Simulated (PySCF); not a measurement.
**CH₇BClNSi: core binding energies at several levels of theory**

How much do the core binding energies of CH₇BClNSi (`NBC[SiH2]Cl`) depend on the level of theory, and what does each level cost?

Programs: PySCF 2.14.0, with density-fitted response routines of our own. Each step states its level of theory. These are calculated values for one molecule in the gas phase, unless marked as measured. Atoms are numbered from 0 throughout.

**1. The starting structure**

12 atoms, charge 0, multiplicity 1; geometry from: GFN2-xTB. The atoms were then displaced at random by about 0.01 Å, so the start is not that level's minimum.

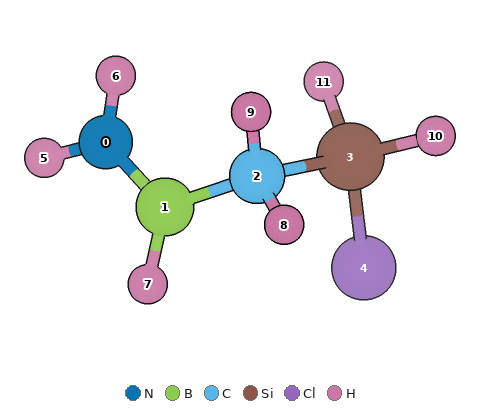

The starting geometry (nitrogen blue, boron green, carbon blue, silicon brown, chlorine purple, hydrogen pink), atoms numbered.

**2. Optimising the geometry at PBE0-D3(BJ)/def2-SVP**

The job: settings as JSON, then the geometry in Å.

```
{"job": {"xc": "PBE0", "basis": "def2-SVP", "d3": "d3bj", "grid": 1, "shake": 0.01, "kind": "geom"}, "charge": 0, "multiplicity": 1}
N     -1.977760     0.093860     0.137280
B     -0.962050    -0.008040    -0.769290
C      0.331060    -0.793420    -0.355300
Si     1.626720     0.319080     0.563440
Cl     2.042980     1.938050    -0.550890
H     -2.850940     0.629420    -0.058020
H     -1.975160    -0.283370     1.056980
H     -1.046130     0.507980    -1.824980
H      0.846790    -1.209590    -1.200510
H      0.112780    -1.628380     0.324700
H      2.839490    -0.399240     0.824750
H      1.051900     0.805390     1.842800
```

Run with:

```console
OMP_NUM_THREADS=1 python probes_run.py task.json out
```

The driver reads the jobs from task.json and runs them one after another.

The log of the run:

```text
step   0  E = -870.97104312  max force = 0.048100
step   1  E = -870.97713683  max force = 0.006353
step   2  E = -870.97869056  max force = 0.005065
step   3  E = -870.97894252  max force = 0.004275
step   4  E = -870.97907199  max force = 0.001408
step   5  E = -870.97915945  max force = 0.000969
step   6  E = -870.97918089  max force = 0.000430
step   7  E = -870.97918557  max force = 0.000606
step   8  E = -870.97918381  max force = 0.000926
step   9  E = -870.97919003  max force = 0.000725
step  10  E = -870.97920473  max force = 0.000514
step  11  E = -870.97921274  max force = 0.000307
optimisation converged
```

It took 57 s on 1 thread of Arm Neoverse V1, shared host; peak memory 0.47 GiB.

Along the way:

```
step  energy from step 0 (eV)  largest force component (eV/Å)
   0                   0.0000                          2.4734
   1                  -0.1658                          0.3267
   2                  -0.2081                          0.2605
   3                  -0.2150                          0.2198
   4                  -0.2185                          0.0724
   5                  -0.2209                          0.0498
   6                  -0.2214                          0.0221
   7                  -0.2216                          0.0312
   8                  -0.2215                          0.0476
   9                  -0.2217                          0.0373
  10                  -0.2221                          0.0264
  11                  -0.2223                          0.0158
```

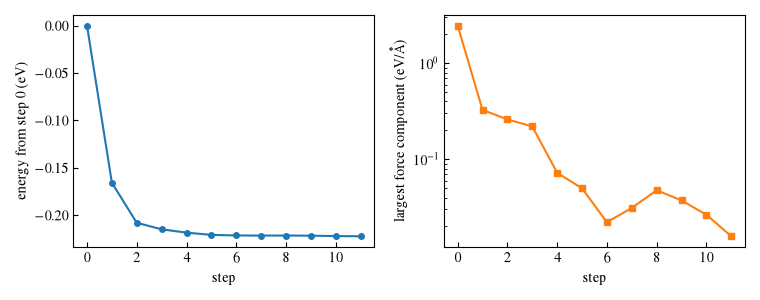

Energy and force, step by step.

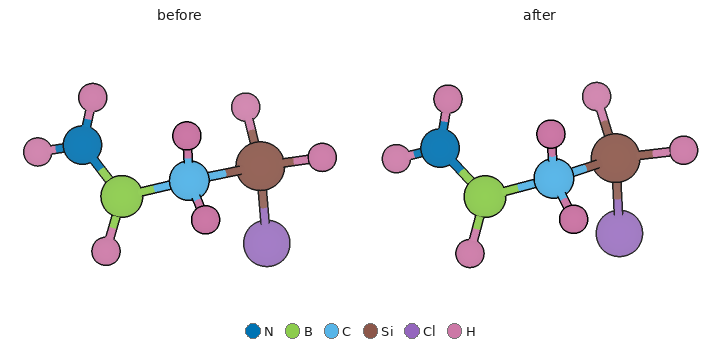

The geometry before (left) and after (right).

Close pairs (by a distance rule), those that changed most:

```
   bond  before (Å)  after (Å)  change (Å)
 C2–Si3       1.939      1.865      -0.075
Si3–Cl4       2.009      2.078      +0.069
Si3–H10       1.434      1.492      +0.059
  B1–H7       1.178      1.211      +0.032
  N0–H5       1.043      1.011      -0.032
  N0–B1       1.365      1.394      +0.028
  C2–H8       1.074      1.101      +0.027
  N0–H6       0.994      1.012      +0.018
```

The end geometry stands in the next job.

```
                         at the end point                value
  point group (found at 0.08 Å tolerance)                   C1
rotational constants (GHz, main isotopes)  4.884, 1.655, 1.421
                        dipole moment (D)                 3.10
```

**3. Core holes by ΔSCF: SCAN, X2C**

The job: settings as JSON, then the geometry in Å.

```
{"job": {"kind": "xps"}, "charge": 0, "multiplicity": 1}
N     -1.991448     0.066784     0.013348
B     -0.877208    -0.053996    -0.814921
C      0.430496    -0.796057    -0.334890
Si     1.515760     0.340625     0.668567
Cl     1.864016     2.100521    -0.379654
H     -2.826040     0.564711    -0.264665
H     -2.041534    -0.316379     0.949147
H     -0.937509     0.456855    -1.910718
H      1.021166    -1.168268    -1.186720
H      0.204724    -1.651328     0.328740
H      2.847477    -0.260054     0.972454
H      0.846962     0.712020     1.950246
```

Level: delta-SCF UKS SCAN, pcX-2 on the ionised atom, pcseg-1 elsewhere, spin-free X2C.

The log of the run:

```text
ground state, core basis on atom 0 (N), 144 functions
  cycle   1  E = -873.44697839  |g| = 5.81e-01
  cycle   2  E = -873.36599467  |g| = 8.04e-01
  cycle   3  E = -873.53294088  |g| = 8.65e-02
  cycle   4  E = -873.53440316  |g| = 4.28e-02
  cycle   5  E = -873.53483478  |g| = 9.97e-03
  cycle   6  E = -873.53486099  |g| = 2.79e-03
  cycle   7  E = -873.53486306  |g| = 1.08e-03
  cycle   8  E = -873.53486349  |g| = 2.46e-04
  E(ground) = -873.57636568 Eh
hole in N 1s of atom 0
  cycle   1  E = -857.94276580  |g| = 1.86e+00
  cycle   2  E = -856.43177984  |g| = 2.29e+00
  cycle   3  E = -858.50127564  |g| = 4.86e-01
  cycle   4  E = -858.61377265  |g| = 1.96e-01
  cycle   5  E = -858.63679839  |g| = 6.21e-02
  cycle   6  E = -858.63882559  |g| = 1.69e-02
  cycle   7  E = -858.63899589  |g| = 6.94e-03
  cycle   8  E = -858.63902631  |g| = 2.19e-03
  cycle   9  E = -858.63902935  |g| = 1.28e-03
  cycle  10  E = -858.63902970  |g| = 2.85e-04
  E(ion) = -858.67919899 Eh   <S^2> = 0.7640   hole on atom = 1.000   binding energy = 405.373 eV
ground state, core basis on atom 1 (B), 144 functions
  cycle   1  E = -873.51590421  |g| = 4.87e-02
  cycle   2  E = -873.51586631  |g| = 2.49e-02
  cycle   3  E = -873.51596854  |g| = 1.54e-02
  cycle   4  E = -873.51603317  |g| = 4.37e-03
  cycle   5  E = -873.51603444  |g| = 4.03e-04
  E(ground) = -873.56075256 Eh
hole in B 1s of atom 1
  cycle   1  E = -865.91709105  |g| = 1.17e+00
  cycle   2  E = -863.91069188  |g| = 1.88e+00
  cycle   3  E = -866.13384716  |g| = 5.19e-01
  cycle   4  E = -866.27594173  |g| = 3.11e-01
  cycle   5  E = -866.31118338  |g| = 1.63e-01
  cycle   6  E = -866.32325989  |g| = 5.00e-02
  cycle   7  E = -866.32476057  |g| = 1.68e-02
  cycle   8  E = -866.32498612  |g| = 7.09e-03
  cycle   9  E = -866.32506789  |g| = 4.97e-03
  cycle  10  E = -866.32512169  |g| = 2.95e-03
  cycle  11  E = -866.32515381  |g| = 1.54e-03
  cycle  12  E = -866.32515646  |g| = 8.07e-04
  cycle  13  E = -866.32515884  |g| = 2.90e-04
  E(ion) = -866.36985368 Eh   <S^2> = 0.8130   hole on atom = 1.000   binding energy = 195.674 eV
ground state, core basis on atom 2 (C), 144 functions
  cycle   1  E = -873.52241484  |g| = 5.67e-02
  cycle   2  E = -873.52237164  |g| = 1.91e-02
  cycle   3  E = -873.52231130  |g| = 2.45e-02
  cycle   4  E = -873.52246328  |g| = 2.66e-03
  cycle   5  E = -873.52246522  |g| = 3.52e-04
  E(ground) = -873.56590292 Eh
hole in C 1s of atom 2
  cycle   1  E = -862.29363786  |g| = 1.51e+00
  cycle   2  E = -861.57390453  |g| = 1.83e+00
  cycle   3  E = -862.80291678  |g| = 3.78e-01
  cycle   4  E = -862.83702193  |g| = 2.50e-01
  cycle   5  E = -862.86788289  |g| = 5.84e-02
  cycle   6  E = -862.86920811  |g| = 1.83e-02
  cycle   7  E = -862.86938769  |g| = 6.69e-03
  cycle   8  E = -862.86941762  |g| = 1.44e-03
  cycle   9  E = -862.86942063  |g| = 5.99e-04
  cycle  10  E = -862.86942114  |g| = 1.73e-04
  E(ion) = -862.91086219 Eh   <S^2> = 0.7669   hole on atom = 1.000   binding energy = 289.938 eV
ground state, core basis on atom 3 (Si), 155 functions
  cycle   1  E = -873.61959855  |g| = 2.88e-01
  cycle   2  E = -873.61958357  |g| = 4.44e-02
  cycle   3  E = -873.61942986  |g| = 4.27e-02
  cycle   4  E = -873.61982955  |g| = 9.66e-03
  cycle   5  E = -873.61985407  |g| = 2.13e-03
  cycle   6  E = -873.61985545  |g| = 2.40e-04
  E(ground) = -873.62180370 Eh
hole in Si 1s of atom 3
  cycle   1  E = -804.66327211  |g| = 4.35e+00
  cycle   2  E = -804.19517138  |g| = 2.37e+00
  cycle   3  E = -804.84603602  |g| = 1.16e+00
  cycle   4  E = -805.65641938  |g| = 3.58e-01
  cycle   5  E = -805.70751260  |g| = 1.77e-01
  cycle   6  E = -805.72224385  |g| = 6.38e-02
  cycle   7  E = -805.72423726  |g| = 1.87e-02
  cycle   8  E = -805.72445771  |g| = 6.09e-03
  cycle   9  E = -805.72448111  |g| = 2.22e-03
  cycle  10  E = -805.72448345  |g| = 9.71e-04
  cycle  11  E = -805.72448530  |g| = 3.99e-04
  E(ion) = -805.73230821 Eh   <S^2> = 0.7524   hole on atom = 1.000   binding energy = 1847.367 eV
hole in Si 2p of atom 3
  cycle   1  E = -869.32271645  |g| = 1.24e+00
  cycle   2  E = -868.96925132  |g| = 1.29e+00
  cycle   3  E = -869.55553227  |g| = 3.80e-01
  cycle   4  E = -869.64412952  |g| = 1.07e-01
  cycle   5  E = -869.64939014  |g| = 5.15e-02
  cycle   6  E = -869.65064583  |g| = 1.77e-02
  cycle   7  E = -869.65080301  |g| = 4.56e-03
  cycle   8  E = -869.65081407  |g| = 1.12e-03
  cycle   9  E = -869.65081620  |g| = 3.63e-04
  E(ion) = -869.66176626 Eh   <S^2> = 0.7519   hole on atom = 1.003   binding energy = 107.758 eV
  2p3/2 = 107.493 eV   2p1/2 = 108.120 eV
ground state, core basis on atom 4 (Cl), 155 functions
  cycle   1  E = -873.70777873  |g| = 4.85e-01
  cycle   2  E = -873.70785985  |g| = 4.93e-02
  cycle   3  E = -873.70773855  |g| = 4.38e-02
  cycle   4  E = -873.70821657  |g| = 9.33e-03
  cycle   5  E = -873.70823389  |g| = 2.73e-03
  cycle   6  E = -873.70823465  |g| = 4.83e-04
  E(ground) = -873.73496930 Eh
hole in Cl 1s of atom 4
  cycle   1  E = -768.52070572  |g| = 5.47e+00
  cycle   2  E = -768.93281189  |g| = 2.17e+00
  cycle   3  E = -769.47028781  |g| = 7.83e-01
  cycle   4  E = -769.71459545  |g| = 3.21e-01
  cycle   5  E = -769.75379414  |g| = 1.53e-01
  cycle   6  E = -769.76401969  |g| = 3.59e-02
  cycle   7  E = -769.76438054  |g| = 2.24e-02
  cycle   8  E = -769.76465768  |g| = 3.06e-03
  cycle   9  E = -769.76466235  |g| = 8.98e-04
  cycle  10  E = -769.76466302  |g| = 1.99e-04
  E(ion) = -769.79943790 Eh   <S^2> = 0.7519   hole on atom = 1.000   binding energy = 2828.230 eV
hole in Cl 2p of atom 4
  cycle   1  E = -865.65733746  |g| = 1.70e+00
  cycle   2  E = -865.67654897  |g| = 1.24e+00
  cycle   3  E = -866.08443319  |g| = 2.55e-01
  cycle   4  E = -866.10790171  |g| = 1.66e-01
  cycle   5  E = -866.12054185  |g| = 4.92e-02
  cycle   6  E = -866.12154842  |g| = 2.04e-02
  cycle   7  E = -866.12175729  |g| = 5.31e-03
  cycle   8  E = -866.12177354  |g| = 9.00e-04
  cycle   9  E = -866.12177584  |g| = 2.23e-04
  E(ion) = -866.15658850 Eh   <S^2> = 0.7516   hole on atom = 1.001   binding energy = 206.218 eV
  2p3/2 = 205.637 eV   2p1/2 = 207.290 eV
```

It took 39 s on 1 thread of Arm Neoverse V1, shared host; peak memory 0.63 GiB.

Binding energies by hole, beside the orbital energy of the ground state; the difference holds orbital relaxation and, for a density functional, its self-interaction error:

```
       hole  stands for                   environment  ΔSCF (eV; 2p as the shell's mean)  −ε (eV)   ⟨S²⟩
  N1s on N0          N0     nitrogen bonded to B, 2 H                             405.37    386.1  0.764
  B1s on B1          B1       boron bonded to C, N, H                             195.67    179.8  0.813
  C1s on C2          C2    sp3 CH2 bonded to B and Si                             289.94    273.2  0.767
Si1s on Si3         Si3  silicon bonded to C, Cl, 2 H                            1847.37   1794.2  0.752
Si2p on Si3         Si3  silicon bonded to C, Cl, 2 H                             107.70     96.9  0.752
Cl1s on Cl4         Cl4         chlorine bonded to Si                            2828.23   2763.2  0.752
Cl2p on Cl4         Cl4         chlorine bonded to Si                             206.19    193.1  0.752
```

With the spin-orbit splitting: Si3 2p3/2 107.49, 2p1/2 108.12 eV; Cl4 2p3/2 205.64, 2p1/2 207.29 eV. The table gives each 2p level as the mean over the whole 2p shell (two parts 2p3/2, one part 2p1/2), which differs a little from the single hole in the log.

**4. X-ray photoelectron lines: B3LYP, X2C**

The job, as its differences from that of step 3:

```diff
@@ -1,2 +1,2 @@
-{"job": {"kind": "xps"}, "charge": 0, "multiplicity": 1}
+{"job": {"kind": "xps", "xc": "B3LYP"}, "charge": 0, "multiplicity": 1}
 N     -1.991448     0.066784     0.013348
```

Method: delta-SCF UKS B3LYP, pcX-2 on the ionised atom, pcseg-1 elsewhere, spin-free X2C.

The log of the run:

```text
ground state, core basis on atom 0 (N), 144 functions
  cycle   1  E = -873.52869003  |g| = 5.32e-01
  cycle   2  E = -873.48445406  |g| = 6.87e-01
  cycle   3  E = -873.60060427  |g| = 6.58e-02
  cycle   4  E = -873.60136333  |g| = 3.36e-02
  cycle   5  E = -873.60162421  |g| = 5.38e-03
  cycle   6  E = -873.60163125  |g| = 1.85e-03
  cycle   7  E = -873.60163257  |g| = 3.30e-04
  E(ground) = -873.60202717 Eh
hole in N 1s of atom 0
  cycle   1  E = -858.01815100  |g| = 1.87e+00
  cycle   2  E = -857.65815940  |g| = 1.91e+00
  cycle   3  E = -858.68394334  |g| = 2.63e-01
  cycle   4  E = -858.70389657  |g| = 7.77e-02
  cycle   5  E = -858.70683164  |g| = 2.38e-02
  cycle   6  E = -858.70712429  |g| = 3.35e-03
  cycle   7  E = -858.70713087  |g| = 1.56e-03
  cycle   8  E = -858.70713349  |g| = 4.57e-04
  E(ion) = -858.70757507 Eh   <S^2> = 0.7581   hole on atom = 1.000   binding energy = 405.299 eV
ground state, core basis on atom 1 (B), 144 functions
  cycle   1  E = -873.58631047  |g| = 3.41e-02
  cycle   2  E = -873.58630012  |g| = 1.64e-02
  cycle   3  E = -873.58632280  |g| = 1.37e-02
  cycle   4  E = -873.58636617  |g| = 2.41e-03
  cycle   5  E = -873.58636671  |g| = 1.60e-04
  E(ground) = -873.58680443 Eh
hole in B 1s of atom 1
  cycle   1  E = -865.97221204  |g| = 1.17e+00
  cycle   2  E = -864.08745492  |g| = 1.82e+00
  cycle   3  E = -866.21148514  |g| = 5.06e-01
  cycle   4  E = -866.35354372  |g| = 2.55e-01
  cycle   5  E = -866.37662110  |g| = 1.34e-01
  cycle   6  E = -866.38427751  |g| = 3.89e-02
  cycle   7  E = -866.38508334  |g| = 1.01e-02
  cycle   8  E = -866.38515117  |g| = 3.29e-03
  cycle   9  E = -866.38516554  |g| = 1.56e-03
  cycle  10  E = -866.38517129  |g| = 7.82e-04
  cycle  11  E = -866.38517436  |g| = 3.39e-04
  E(ion) = -866.38556028 Eh   <S^2> = 0.7681   hole on atom = 1.000   binding energy = 195.956 eV
ground state, core basis on atom 2 (C), 144 functions
  cycle   1  E = -873.59026650  |g| = 4.26e-02
  cycle   2  E = -873.59023965  |g| = 1.86e-02
  cycle   3  E = -873.59027083  |g| = 1.56e-02
  cycle   4  E = -873.59033242  |g| = 2.08e-03
  cycle   5  E = -873.59033443  |g| = 3.53e-04
  E(ground) = -873.59057371 Eh
hole in C 1s of atom 2
  cycle   1  E = -862.36673960  |g| = 1.52e+00
  cycle   2  E = -861.81139266  |g| = 1.75e+00
  cycle   3  E = -862.89633918  |g| = 2.95e-01
  cycle   4  E = -862.92207842  |g| = 1.66e-01
  cycle   5  E = -862.93465240  |g| = 3.43e-02
  cycle   6  E = -862.93513546  |g| = 8.67e-03
  cycle   7  E = -862.93518087  |g| = 2.08e-03
  cycle   8  E = -862.93518432  |g| = 6.68e-04
  cycle   9  E = -862.93518446  |g| = 2.33e-04
  E(ion) = -862.93542228 Eh   <S^2> = 0.7595   hole on atom = 1.000   binding energy = 289.941 eV
ground state, core basis on atom 3 (Si), 155 functions
  cycle   1  E = -873.66004314  |g| = 1.65e-01
  cycle   2  E = -873.66011731  |g| = 4.08e-02
  cycle   3  E = -873.66018402  |g| = 2.56e-02
  cycle   4  E = -873.66031169  |g| = 4.50e-03
  cycle   5  E = -873.66031748  |g| = 4.02e-04
  E(ground) = -873.66061390 Eh
hole in Si 1s of atom 3
  cycle   1  E = -804.74073562  |g| = 4.39e+00
  cycle   2  E = -804.84120148  |g| = 2.14e+00
  cycle   3  E = -805.43616987  |g| = 7.98e-01
  cycle   4  E = -805.77006721  |g| = 2.93e-01
  cycle   5  E = -805.81940440  |g| = 6.58e-02
  cycle   6  E = -805.82116253  |g| = 3.24e-02
  cycle   7  E = -805.82162126  |g| = 8.50e-03
  cycle   8  E = -805.82166228  |g| = 1.42e-03
  cycle   9  E = -805.82166228  |g| = 3.87e-04
  E(ion) = -805.82197042 Eh   <S^2> = 0.7518   hole on atom = 1.000   binding energy = 1845.984 eV
hole in Si 2p of atom 3
  cycle   1  E = -869.37064337  |g| = 1.23e+00
  cycle   2  E = -869.21518326  |g| = 1.14e+00
  cycle   3  E = -869.65065290  |g| = 2.86e-01
  cycle   4  E = -869.69942809  |g| = 7.45e-02
  cycle   5  E = -869.70229603  |g| = 2.82e-02
  cycle   6  E = -869.70267552  |g| = 8.34e-03
  cycle   7  E = -869.70270987  |g| = 1.38e-03
  cycle   8  E = -869.70271126  |g| = 4.16e-04
  E(ion) = -869.70298024 Eh   <S^2> = 0.7524   hole on atom = 1.002   binding energy = 107.693 eV
  2p3/2 = 107.422 eV   2p1/2 = 108.045 eV
ground state, core basis on atom 4 (Cl), 155 functions
  cycle   1  E = -873.77454746  |g| = 2.63e-01
  cycle   2  E = -873.77470214  |g| = 4.20e-02
  cycle   3  E = -873.77476467  |g| = 2.56e-02
  cycle   4  E = -873.77489994  |g| = 4.75e-03
  cycle   5  E = -873.77490611  |g| = 1.05e-03
  cycle   6  E = -873.77490744  |g| = 1.67e-04
  E(ground) = -873.77529317 Eh
hole in Cl 1s of atom 4
  cycle   1  E = -768.68195000  |g| = 5.52e+00
  cycle   2  E = -769.34231188  |g| = 2.06e+00
  cycle   3  E = -769.82492409  |g| = 5.37e-01
  cycle   4  E = -769.91679150  |g| = 1.59e-01
  cycle   5  E = -769.92753206  |g| = 5.82e-02
  cycle   6  E = -769.92913767  |g| = 6.91e-03
  cycle   7  E = -769.92914880  |g| = 4.81e-03
  cycle   8  E = -769.92916035  |g| = 7.62e-04
  cycle   9  E = -769.92915954  |g| = 1.16e-04
  E(ion) = -769.92965836 Eh   <S^2> = 0.7511   hole on atom = 1.000   binding energy = 2825.784 eV
hole in Cl 2p of atom 4
  cycle   1  E = -865.74816628  |g| = 1.66e+00
  cycle   2  E = -865.89597864  |g| = 1.14e+00
  cycle   3  E = -866.20198723  |g| = 1.17e-01
  cycle   4  E = -866.20610363  |g| = 8.14e-02
  cycle   5  E = -866.20942790  |g| = 1.79e-02
  cycle   6  E = -866.20957638  |g| = 4.15e-03
  cycle   7  E = -866.20958500  |g| = 1.03e-03
  cycle   8  E = -866.20958523  |g| = 3.14e-04
  E(ion) = -866.20999869 Eh   <S^2> = 0.7519   hole on atom = 1.001   binding energy = 205.862 eV
  2p3/2 = 205.222 eV   2p1/2 = 206.871 eV
```

Run time: 46 s. Hardware: 1 thread of Arm Neoverse V1, shared host; peak memory 0.65 GiB.

The holes in one table. −ε is the ground-state orbital energy:

```
       hole  stands for                   environment  ΔSCF (eV; 2p as the shell's mean)  −ε (eV)   ⟨S²⟩
  N1s on N0          N0     nitrogen bonded to B, 2 H                             405.30    389.9  0.758
  B1s on B1          B1       boron bonded to C, N, H                             195.96    183.5  0.768
  C1s on C2          C2    sp3 CH2 bonded to B and Si                             289.94    276.5  0.759
Si1s on Si3         Si3  silicon bonded to C, Cl, 2 H                            1845.98   1803.8  0.752
Si2p on Si3         Si3  silicon bonded to C, Cl, 2 H                             107.63     99.6  0.752
Cl1s on Cl4         Cl4         chlorine bonded to Si                            2825.78   2771.6  0.751
Cl2p on Cl4         Cl4         chlorine bonded to Si                             205.77    195.8  0.752
```

With the spin-orbit splitting: Si3 2p3/2 107.42, 2p1/2 108.05 eV; Cl4 2p3/2 205.22, 2p1/2 206.87 eV. The table gives each 2p level as the mean over the whole 2p shell (two parts 2p3/2, one part 2p1/2), which differs a little from the single hole in the log.

(Continued in part 2 of 4.)
